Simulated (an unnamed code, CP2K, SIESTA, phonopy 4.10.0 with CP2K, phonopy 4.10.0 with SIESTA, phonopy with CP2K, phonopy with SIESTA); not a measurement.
# BaSi3 (Pm-3m): frozen phonons in the unit cell, part 3 of 3

Aim: the zone-centre modes of BaSi3 (Pm-3m) from the forces on displaced atoms, in more than one program.

unnamed code; DFT PBEsol, scalar-relativistic, plane waves, PAW (first level; the others are named where they enter).

So far, highest optical zone-centre mode (no LO-TO term) (cm⁻¹): step 6 (reference phonons by linear response, PBEsol) 241; step 9 (from forces to phonons, SIESTA PBEsol SZP (own cell)) 273.

The structure was built from a prototype and need not be the compound's stable phase.

**11. Forces on displaced atoms, SIESTA PBEsol TZP**

Strictly confined atomic orbitals (TZP) keep the basis small; forces then carry an error of the basis and a ripple from the real-space grid.

This step: DFT PBEsol, numerical atomic orbitals (TZP), PseudoDojo norm-conserving pseudopotentials converted to PSML (SIESTA 5.4.2).

The input, forces.py:

```python
import os
import numpy as np
from ase.io import read, write
from ase.units import Rydberg
from ase.calculators.siesta import Siesta
from ase.calculators.siesta.parameters import Species
from glob import glob

def calculator(label):
    return Siesta(label='siesta', directory=label, command='mpirun -n 2 siesta < PREFIX.fdf > PREFIX.out', xc='PBEsol', basis_set='TZP',
                  energy_shift=0.002 * Rydberg, mesh_cutoff=800 * Rydberg, spin='non-polarized', pseudo_path=os.path.abspath('pseudo'), symlink_pseudos=True,
                  species=[Species(symbol=e, basis_set='TZP', pseudopotential=e + '.psml') for e in ['Ba', 'Si']],
                  fdf_arguments={'kgrid.MonkhorstPack': ['10 0 0 0.0', '0 10 0 0.0', '0 0 10 0.0'], 'SCF.DM.Tolerance': 1e-6, 'MaxSCFIterations': 200, 'SCF.MustConverge': True,
                                 'ElectronicTemperature': '0.1 eV', 'SCF.Mixer.Weight': 0.2, 'SCF.Mixer.History': 8, 'Diag.ParallelOverK': True,
                                 'Grid.CellSampling': ['0.5 0.5 0.0', '0.5 0.0 0.5', '0.0 0.5 0.5']})

forces = []
for name in sorted(glob('POSCAR-*')):
    atoms = read(name, format='vasp')
    atoms.calc = calculator(name.replace('POSCAR', 'disp'))
    forces.append(atoms.get_forces())
    print(name, 'energy', round(atoms.get_potential_energy(), 6), 'eV  largest force', round(float(abs(forces[-1]).max()), 5), 'eV/A', flush=True)
np.save('forces.npy', np.array(forces))
```

The input, POSCAR:

```
Ba Si
 1.0000000000000000
     4.4078759662406055   -0.0000000000000000    0.0000000000000000
    -0.0000000000000000    4.4078759662406055    0.0000000000000000
     0.0000000000000000    0.0000000000000000    4.4078759662406055
 Ba  Si 
   1   3
Direct
  0.0000000000000000 -0.0000000000000000 -0.0000000000000000
 -0.0000000000000000  0.5000000000000000  0.5000000000000000
  0.5000000000000000  0.0000000000000000  0.5000000000000000
  0.5000000000000000  0.5000000000000000  0.0000000000000000
```

The input, displace.py:

```python
import phonopy
from phonopy.interface.calculator import read_crystal_structure, write_supercells_with_displacements

cell, info = read_crystal_structure('POSCAR', interface_mode='vasp')
ph = phonopy.Phonopy(cell, supercell_matrix=[1, 1, 1], primitive_matrix='P')
ph.generate_displacements(distance=0.03)
write_supercells_with_displacements('vasp', ph.supercell, ph.supercells_with_displacements)
ph.save('phonopy_disp.yaml')
print(len(ph.supercells_with_displacements), 'displaced supercells of', len(ph.supercell), 'atoms')
```

Launch:

```bash
python displace.py
python forces.py
```

The log of the run:

```text
POSCAR-001 energy -1106.415026 eV  largest force 0.47916 eV/A
POSCAR-002 energy -1106.421768 eV  largest force 0.1762 eV/A
```

Worked out from the results:

```yaml
net_force_left_over_by_displaced_cell: 9.00e-5, 2.00e-5 eV/Å
```

The largest force components lie between 0.18 and 0.48 eV/Å.

**12. Force constants by phonopy, SIESTA PBEsol TZP**

The input, phonons.py:

```python
import numpy as np
import phonopy

ph = phonopy.load('phonopy_disp.yaml', produce_fc=False, is_nac=False)
f = np.load('forces.npy')
ph.forces = f - f.mean(axis=1, keepdims=True)
ph.produce_force_constants()
ph.symmetrize_force_constants()
ph.run_qpoints([[0, 0, 0]])
print('THz', np.round(ph.qpoints.frequencies[0], 3))
ph.set_irreps([0, 0, 0], degeneracy_tolerance=0.05)
ph.show_irreps()
```

Launch:

```bash
python phonons.py
```

The log of the run:

```text
THz [-6.486 -6.486 -6.486 -0.     0.     0.     7.911  7.911  7.911  9.659
  9.659  9.659]

-------------------------------
  Irreducible representations
-------------------------------
q-point: [0. 0. 0.]
Point group: m-3m
Point group at q-point: m-3m

Original rotation matrices:

     1         2         3         4         5         6
 --------  --------  --------  --------  --------  --------
  1  0  0  -1  0  0   0 -1  0   0  1  0  -1  0  0   1  0  0
  0  1  0   0 -1  0   1  0  0  -1  0  0   0 -1  0   0  1  0
  0  0  1   0  0 -1   0  0  1   0  0 -1   0  0  1   0  0 -1

     7         8         9        10        11        12
 --------  --------  --------  --------  --------  --------
  0  1  0   0 -1  0   1  0  0  -1  0  0   0 -1  0   0  1  0
 -1  0  0   1  0  0   0 -1  0   0  1  0  -1  0  0   1  0  0
  0  0  1   0  0 -1   0  0 -1   0  0  1   0  0 -1   0  0  1

    13        14        15        16        17        18
 --------  --------  --------  --------  --------  --------
 -1  0  0   1  0  0   0  1  0   0 -1  0   0  0  1   0  0 -1
  0  1  0   0 -1  0   1  0  0  -1  0  0   1  0  0  -1  0  0
  0  0 -1   0  0  1   0  0 -1   0  0  1   0  1  0   0 -1  0

    19        20        21        22        23        24
 --------  --------  --------  --------  --------  --------
  0  0  1   0  0 -1   0  0  1   0  0 -1   0  0  1   0  0 -1
  0 -1  0   0  1  0  -1  0  0   1  0  0   0  1  0   0 -1  0
  1  0  0  -1  0  0   0 -1  0   0  1  0  -1  0  0   1  0  0

    25        26        27        28        29        30
 --------  --------  --------  --------  --------  --------
  0  0 -1   0  0  1   0  0 -1   0  0  1   0  0 -1   0  0  1
  1  0  0  -1  0  0   0 -1  0   0  1  0  -1  0  0   1  0  0
  0 -1  0   0  1  0  -1  0  0   1  0  0   0  1  0   0 -1  0

    31        32        33        34        35        36
 --------  --------  --------  --------  --------  --------
  0  0 -1   0  0  1   0  1  0   0 -1  0   1  0  0  -1  0  0
[...]
37        38        39        40        41        42
 --------  --------  --------  --------  --------  --------
[...]
43        44        45        46        47        48
 --------  --------  --------  --------  --------  --------
[...]
Transformation matrix:

 1.000  0.000  0.000
 0.000  1.000  0.000
 0.000  0.000  1.000

Rotation matrices after transformation matrix:

     E         i        C4        S4       C4^2       sgh
 --------  --------  --------  --------  --------  --------
[...]
C4        S4       C4^2       sgh       C2        sgd
 --------  --------  --------  --------  --------  --------
[...]
C4^2       sgh       C2        sgd       C3        S6
 --------  --------  --------  --------  --------  --------
[...]
C2        sgd       C3        S6        C4        S4
 --------  --------  --------  --------  --------  --------
[...]
C3        S6        C2        sgd       C3        S6
 --------  --------  --------  --------  --------  --------
[...]
C4        S4        C3        S6        C4        S4
 --------  --------  --------  --------  --------  --------
[...]
0  1  0   0 -1  0   0  0  1   0  0 -1   0  0  1   0  0 -1
  1  0  0  -1  0  0   1  0  0  -1  0  0   0 -1  0   0  1  0

    C3        S6        C2        sgd       C3        S6
 --------  --------  --------  --------  --------  --------
  0 -1  0   0  1  0  -1  0  0   1  0  0   0 -1  0   0  1  0
  0  0  1   0  0 -1   0  0  1   0  0 -1   0  0 -1   0  0  1
 -1  0  0   1  0  0   0  1  0   0 -1  0   1  0  0  -1  0  0

    C2        sgd       C3        S6        C4        S4
 --------  --------  --------  --------  --------  --------
 -1  0  0   1  0  0   0  1  0   0 -1  0   1  0  0  -1  0  0
  0  0 -1   0  0  1   0  0 -1   0  0  1   0  0 -1   0  0  1
  0 -1  0   0  1  0  -1  0  0   1  0  0   0  1  0   0 -1  0

Character table:

  1 (  -6.486): T1u
    ( 3,   0.0) ( 3, 180.0) ( 1,   0.0) ( 1, 180.0) ( 1, 180.0) ( 1,   0.0)
    ( 1,   0.0) ( 1, 180.0) ( 1, 180.0) ( 1,   0.0) ( 1, 180.0) ( 1,   0.0)
    ( 1, 180.0) ( 1,   0.0) ( 1, 180.0) ( 1,   0.0) ( 0,   0.0) ( 0,   0.0)
    ( 1, 180.0) ( 1,   0.0) ( 0,   0.0) ( 0,   0.0) ( 1,   0.0) ( 1, 180.0)
    ( 0,   0.0) ( 0,   0.0) ( 1, 180.0) ( 1,   0.0) ( 0,   0.0) ( 0,   0.0)
    ( 1,   0.0) ( 1, 180.0) ( 0,   0.0) ( 0,   0.0) ( 1,   0.0) ( 1, 180.0)
    ( 0,   0.0) ( 0,   0.0) ( 1, 180.0) ( 1,   0.0) ( 0,   0.0) ( 0,   0.0)
    ( 1, 180.0) ( 1,   0.0) ( 0,   0.0) ( 0,   0.0) ( 1,   0.0) ( 1, 180.0)

  4 (  -0.000): T1u
    ( 3,   0.0) ( 3, 180.0) ( 1,   0.0) ( 1, 180.0) ( 1, 180.0) ( 1,   0.0)
    ( 1,   0.0) ( 1, 180.0) ( 1, 180.0) ( 1,   0.0) ( 1, 180.0) ( 1,   0.0)
    ( 1, 180.0) ( 1,   0.0) ( 1, 180.0) ( 1,   0.0) ( 0,   0.0) ( 0,   0.0)
    ( 1, 180.0) ( 1,   0.0) ( 0,   0.0) ( 0,   0.0) ( 1,   0.0) ( 1, 180.0)
    ( 0,   0.0) ( 0,   0.0) ( 1, 180.0) ( 1,   0.0) ( 0,   0.0) ( 0,   0.0)
    ( 1,   0.0) ( 1, 180.0) ( 0,   0.0) ( 0,   0.0) ( 1,   0.0) ( 1, 180.0)
    ( 0,   0.0) ( 0,   0.0) ( 1, 180.0) ( 1,   0.0) ( 0,   0.0) ( 0,   0.0)
    ( 1, 180.0) ( 1,   0.0) ( 0,   0.0) ( 0,   0.0) ( 1,   0.0) ( 1, 180.0)

  7 (   7.911): T2u
[...]
10 (   9.659): T1u
    ( 3,   0.0) ( 3, 180.0) ( 1,   0.0) ( 1, 180.0) ( 1, 180.0) ( 1,   0.0)
    ( 1,   0.0) ( 1, 180.0) ( 1, 180.0) ( 1,   0.0) ( 1, 180.0) ( 1,   0.0)
    ( 1, 180.0) ( 1,   0.0) ( 1, 180.0) ( 1,   0.0) ( 0,   0.0) ( 0,   0.0)
    ( 1, 180.0) ( 1,   0.0) ( 0,   0.0) ( 0,   0.0) ( 1,   0.0) ( 1, 180.0)
    ( 0,   0.0) ( 0,   0.0) ( 1, 180.0) ( 1,   0.0) ( 0,   0.0) ( 0,   0.0)
    ( 1,   0.0) ( 1, 180.0) ( 0,   0.0) ( 0,   0.0) ( 1,   0.0) ( 1, 180.0)
    ( 0,   0.0) ( 0,   0.0) ( 1, 180.0) ( 1,   0.0) ( 0,   0.0) ( 0,   0.0)
    ( 1, 180.0) ( 1,   0.0) ( 0,   0.0) ( 0,   0.0) ( 1,   0.0) ( 1, 180.0)
```

Worked out from the results:

| Quantity | Value |
| --- | --- |
| highest optical zone-centre mode (no LO-TO term) | 322.2 cm⁻¹ |
| lowest optical zone-centre mode | -216.4 cm⁻¹ |

No LO-TO term; unit eigenvectors of the mass-weighted matrix. Modes at Γ, with each element's share of the kinetic energy (negative means imaginary):

```tsv
mode	frequency (cm⁻¹)	symmetry	Ba %	Si %
1	-216.4	T1u	5	95
2	-216.4	T1u	5	95
3	-216.4	T1u	5	95
4	0.0	T1u	62	38
5	0.0	T1u	62	38
6	0.0	T1u	62	38
7	263.9	T2u	0	100
8	263.9	T2u	0	100
9	263.9	T2u	0	100
10	322.2	T1u	33	67
11	322.2	T1u	33	67
12	322.2	T1u	33	67
```

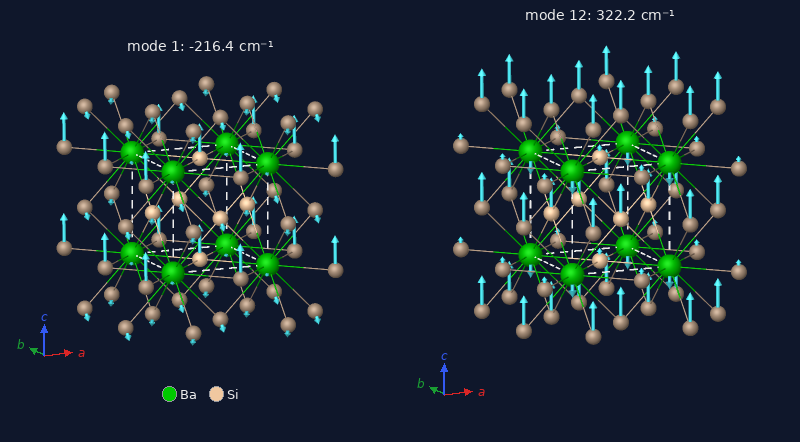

Displacement patterns of modes 1 and 12 at Γ; arrows are exaggerated. Some periodic images of atoms are drawn too.

The highest optical mode goes from 241 cm⁻¹ in the first level to 322 cm⁻¹ in the same cell.

**13. The two compared: unnamed-code PBEsol and SIESTA PBEsol TZP**

The SIESTA run has an energy shift of 0.002 Ry.

Numbers from this step:

```
root-mean-square difference : 65.53 cm⁻¹
largest difference          : 81.6 cm⁻¹
```

Optical modes, paired by symmetry label. Frequencies side by side, by row:

```tsv
q (reciprocal lattice)	mode	unnamed-code PBEsol (cm⁻¹)	SIESTA PBEsol TZP (cm⁻¹)
0 0 0	1	-231.2	-216.4
0 0 0	2	-231.2	-216.4
0 0 0	3	-231.2	-216.4
0 0 0	7	186.4	263.9
0 0 0	8	186.4	263.9
0 0 0	9	186.4	263.9
0 0 0	10	240.6	322.2
0 0 0	11	240.6	322.2
0 0 0	12	240.6	322.2
```

The largest difference on the solved modes is 81.6 cm⁻¹, 34 % of the first level's highest frequency, on a mode that goes from 241 to 322 cm⁻¹.

**14. Forces on displaced atoms, CP2K GFN1-xTB**

Extended tight binding keeps a minimal basis and fitted matrix elements, to save cost against DFT; its parameters were fitted to molecules.

This step: GFN1-xTB tight binding, periodic (CP2K 2026.2).

The input, forces.py:

```python
import os
import numpy as np
from ase.io import read, write
from ase.calculators.cp2k import CP2K
from glob import glob

INP = '''&FORCE_EVAL
 &DFT
  &QS
   METHOD xTB
   EPS_DEFAULT 1E-12
   &XTB
    GFN_TYPE 1
    DO_EWALD T
    CHECK_ATOMIC_CHARGES F
   &END
  &END
  &POISSON
   &EWALD
    EWALD_TYPE SPME
    ALPHA 1.0
    GMAX 75
   &END
  &END
  &KPOINTS
   SCHEME MONKHORST-PACK 10 10 10
   GAMMA_CENTERED T
  &END
  &SCF
   EPS_SCF 1E-6
   SCF_GUESS ATOMIC
   ADDED_MOS 8
   &DIAGONALIZATION
   &END
   &MIXING
    METHOD BROYDEN_MIXING
    ALPHA 0.2
    NBUFFER 10
   &END
   &SMEAR
    METHOD FERMI_DIRAC
    ELECTRONIC_TEMPERATURE 1160
   &END
  &END
 &END
&END'''

def calculator(label):
    return CP2K(command='mpirun -n 2 cp2k.psmp -s', label=label, xc=None, basis_set=None, basis_set_file=None, potential_file=None,
                pseudo_potential=None, cutoff=None, max_scf=200, poisson_solver=None, stress_tensor=False, print_level='MEDIUM', inp=INP)

forces = []
for name in sorted(glob('POSCAR-*')):
    atoms = read(name, format='vasp')
    atoms.calc = calculator(name.replace('POSCAR', 'disp'))
    forces.append(atoms.get_forces())
    print(name, 'energy', round(atoms.get_potential_energy(), 6), 'eV  largest force', round(float(abs(forces[-1]).max()), 5), 'eV/A', flush=True)
    atoms.calc.close()
np.save('forces.npy', np.array(forces))
```

POSCAR is that of step 11.

displace.py is that of step 11.

Launch:

```bash
python displace.py
python forces.py
```

The log of the run:

```text
POSCAR-001 energy -160.90659 eV  largest force 0.22954 eV/A
POSCAR-002 energy -160.910379 eV  largest force 0.09894 eV/A
```

Worked out from the results:

```yaml
net_force_left_over_by_displaced_cell: 0, 0 eV/Å
```

The largest force components lie between 0.099 and 0.23 eV/Å.

**15. From forces to phonons, CP2K GFN1-xTB**

phonons.py is that of step 12.

Launch:

```bash
python phonons.py
```

The log of the run:

```text
THz [-7.007 -7.007 -7.007 -0.    -0.    -0.     5.459  5.459  5.459  6.819
  6.819  6.819]

-------------------------------
  Irreducible representations
-------------------------------
q-point: [0. 0. 0.]
Point group: m-3m
Point group at q-point: m-3m

Original rotation matrices:

     1         2         3         4         5         6
 --------  --------  --------  --------  --------  --------
  1  0  0  -1  0  0   0 -1  0   0  1  0  -1  0  0   1  0  0
  0  1  0   0 -1  0   1  0  0  -1  0  0   0 -1  0   0  1  0
  0  0  1   0  0 -1   0  0  1   0  0 -1   0  0  1   0  0 -1

     7         8         9        10        11        12
 --------  --------  --------  --------  --------  --------
[...]
13        14        15        16        17        18
 --------  --------  --------  --------  --------  --------
[...]
37        38        39        40        41        42
[...]
43        44        45        46        47        48
[...]
Transformation matrix:

 1.000  0.000  0.000
 0.000  1.000  0.000
 0.000  0.000  1.000
[...]
C4^2       sgh       C2        sgd       C3        S6
[...]
C2        sgd       C3        S6        C4        S4
[...]
C3        S6        C2        sgd       C3        S6
[...]
C4        S4        C3        S6        C4        S4
[...]
C3        S6        C2        sgd       C3        S6
 --------  --------  --------  --------  --------  --------
[...]
C2        sgd       C3        S6        C4        S4
 --------  --------  --------  --------  --------  --------
[...]
0  0 -1   0  0  1   0  0 -1   0  0  1   0  0 -1   0  0  1
  0 -1  0   0  1  0  -1  0  0   1  0  0   0  1  0   0 -1  0

Character table:

  1 (  -7.007): T1u
    ( 3,   0.0) ( 3, 180.0) ( 1,   0.0) ( 1, 180.0) ( 1, 180.0) ( 1,   0.0)
    ( 1,   0.0) ( 1, 180.0) ( 1, 180.0) ( 1,   0.0) ( 1, 180.0) ( 1,   0.0)
    ( 1, 180.0) ( 1,   0.0) ( 1, 180.0) ( 1,   0.0) ( 0,   0.0) ( 0,   0.0)
[...]
4 (   0.000): T1u
[...]
7 (   5.459): T2u
[...]
10 (   6.819): T1u
[...]
( 0,   0.0) ( 0,   0.0) ( 1, 180.0) ( 1,   0.0) ( 0,   0.0) ( 0,   0.0)
    ( 1, 180.0) ( 1,   0.0) ( 0,   0.0) ( 0,   0.0) ( 1,   0.0) ( 1, 180.0)
```

Worked out from the results:

| Item | Value |
| --- | --- |
| highest optical zone-centre mode (no LO-TO term) | 227.5 cm⁻¹ |
| lowest optical zone-centre mode | -233.7 cm⁻¹ |

No LO-TO term; unit eigenvectors of the mass-weighted matrix. The modes at Γ (shares of kinetic energy by element, %) (negative means imaginary):

```tsv
mode	frequency (cm⁻¹)	symmetry	Ba %	Si %
1	-233.7	T1u	4	96
2	-233.7	T1u	4	96
3	-233.7	T1u	4	96
4	0.0	T1u	62	38
5	0.0	T1u	62	38
6	0.0	T1u	62	38
7	182.1	T2u	0	100
8	182.1	T2u	0	100
9	182.1	T2u	0	100
10	227.5	T1u	34	66
11	227.5	T1u	34	66
12	227.5	T1u	34	66
```

The highest optical mode goes from 241 cm⁻¹ in the first level to 227 cm⁻¹ in the same cell, which was relaxed with PBEsol and not with GFN1-xTB.

**16. The two compared: unnamed-code PBEsol and CP2K GFN1-xTB**

Worked out from the results:

```
root-mean-square difference : 8.09 cm⁻¹
largest difference          : 13.1 cm⁻¹
```

Optical modes, paired by symmetry label. Frequencies side by side, by row:

```tsv
q (reciprocal lattice)	mode	unnamed-code PBEsol (cm⁻¹)	CP2K GFN1-xTB (cm⁻¹)
0 0 0	1	-231.2	-233.7
0 0 0	2	-231.2	-233.7
0 0 0	3	-231.2	-233.7
0 0 0	7	186.4	182.1
0 0 0	8	186.4	182.1
0 0 0	9	186.4	182.1
0 0 0	10	240.6	227.5
0 0 0	11	240.6	227.5
0 0 0	12	240.6	227.5
```

The largest difference on the solved modes is 13.1 cm⁻¹, 5.4 % of the first level's highest frequency, on a mode that goes from 241 to 228 cm⁻¹.

**17. The ladder**

Results are set side by side.

Optical modes at the zone centre, no LO-TO term. Levels:

```tsv
level	volume (Å³/atom)	highest (cm⁻¹)	median (cm⁻¹)	lowest optical (cm⁻¹)	imaginary modes	CPU time (s)
unnamed-code PBEsol	21.41	240.6	186.3	-231.2	3	71.5
SIESTA PBEsol SZP (own cell)	22.36	272.8	211.5	-250.6	3	-
SIESTA PBEsol TZP	21.41	322.2	263.9	-216.4	3	-
CP2K GFN1-xTB	21.41	227.5	182.1	-233.7	3	-
```

The highest mode spans 227.5 to 322.2 cm⁻¹ over the rows.

**18. Outcome**

```yaml
space_group_after_relaxation: Pm-3m
volume_per_atom: 21.4 Å³
highest_and_lowest_optical_mode_dft_pbesol: 241 and -231 cm⁻¹
highest_and_lowest_optical_mode_siesta_pbesol_szp_own_cell: 273 and -251 cm⁻¹
highest_and_lowest_optical_mode_siesta_pbesol_tzp: 322 and -216 cm⁻¹
highest_and_lowest_optical_mode_cp2k_gfn1_xtb: 228 and -234 cm⁻¹
highest_optical_zone_centre_mode_no_lo_to_term_first_level: 240.6 cm⁻¹
```

With unnamed-code PBEsol the optical modes of BaSi3 at the zone centre run from 231i to 241 cm⁻¹, so the structure is a saddle point at this level. In the first level's cell, CP2K GFN1-xTB misses unnamed-code PBEsol by 3.4 %, and SIESTA PBEsol TZP, the farthest, misses it by 27 % of its highest frequency (root mean square). Each in its own relaxed cell, SIESTA PBEsol SZP misses unnamed-code PBEsol by 11 % of its highest frequency (root mean square). Of the further levels SIESTA PBEsol SZP (own cell) and CP2K GFN1-xTB stand closest, 14 % apart by the same measure. Imaginary modes count as negative numbers here; near zero a small change of the force constants moves a frequency far, so these shares overstate differences in soft modes and another measure could rank the levels otherwise. Every level has imaginary modes at the zone centre, so this structure is a saddle point. Fitted and semiempirical models are trusted only near the systems that they were fitted to. These are harmonic frequencies at zero temperature: anharmonic shifts and linewidths and thermal expansion are left out. Spin-orbit coupling is left out, which can matter for the heavy elements here. In a metal the frequencies hang on the k mesh and the smearing, most of all near Kohn anomalies. The structure is a hypothetical one, built on a prototype. The electrons are smeared by 0.0999611 and 0.1 eV in the forces, which acts like an electron temperature; in a metal or semimetal, modes can move by several per cent with it and with the k mesh.

[Host names and launcher messages were left out of these logs when they were recorded.]

[Logs are printed without paths, hosts, clocks, repeated set-up lines and the standing remarks that a program may print on its own settings, such as how far it seeks lower states.]

[Hosts, paths, dates, database ids (printed as entryN), source tags and the programs' standing remarks are cut or masked in the printed files.]
